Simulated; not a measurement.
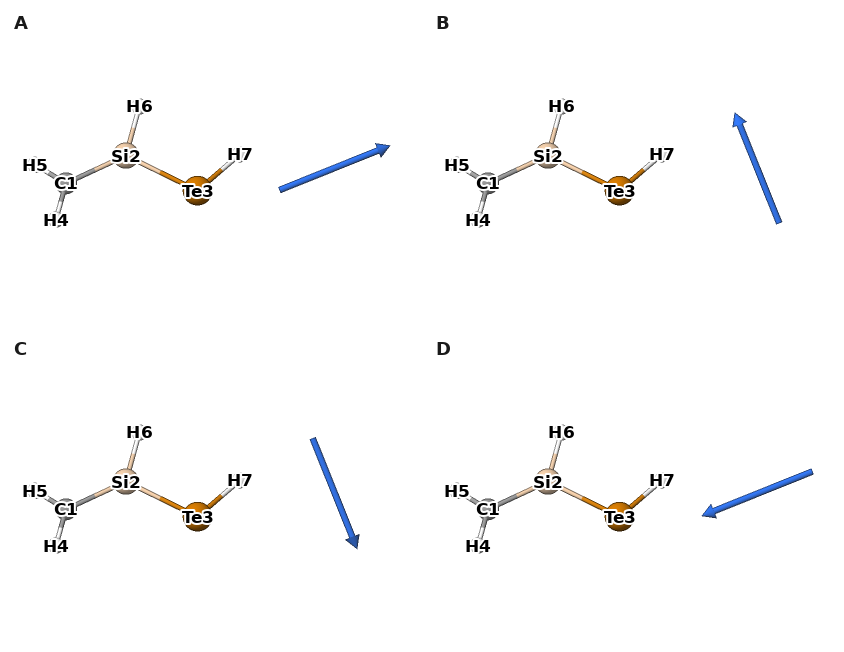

The same molecule four times, each with an arrow. Computed geometry: PBE0-D4/def2-TZVP optimisation. No frequency run is at hand to confirm it as a minimum. Method: RKS PBE0-D4/def2-TZVP, core potentials on Te.

Which arrow points along the dipole moment, from the negative to the positive end?

A. The dipole moment is 1.13 D; it points from the side of H4, H5 to the side of H7 (the outermost atoms at the two ends).

Run time: the PBE0-D4/def2-TZVP relaxation behind this (7 atoms in its input) took 38 s (wall time) on 2 threads of Intel Xeon Platinum 8581C. The host was shared with other jobs. The program was a development build.
